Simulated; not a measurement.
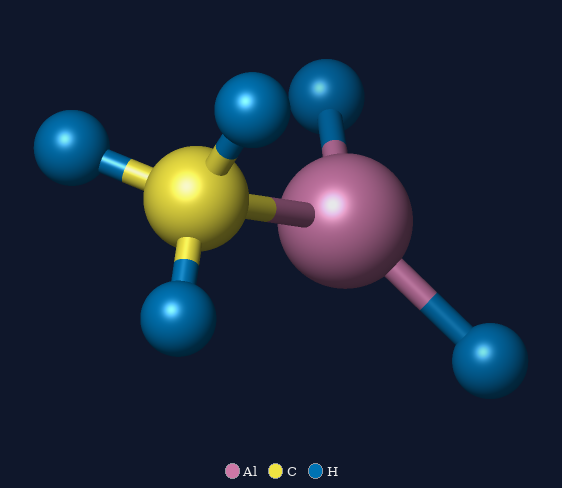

The geometry was computed by an optimisation with PBE0-D4/def2-TZVP. Properties computed with RKS PBE0-D4/def2-TZVPP.

### What is the LUMO energy (Kohn–Sham orbital)?

−1.29 eV.

### What is the dispersion correction?

−6.3 kJ/mol.

### Estimate the HOMO energy (Kohn–Sham orbital).

−8.09 eV.

Cost: the PBE0-D4/def2-TZVPP run behind this (7 atoms in its input) took 0.65 s of wall time on 4 threads of Arm Neoverse V1. The host was shared with other jobs. The program was a development build.
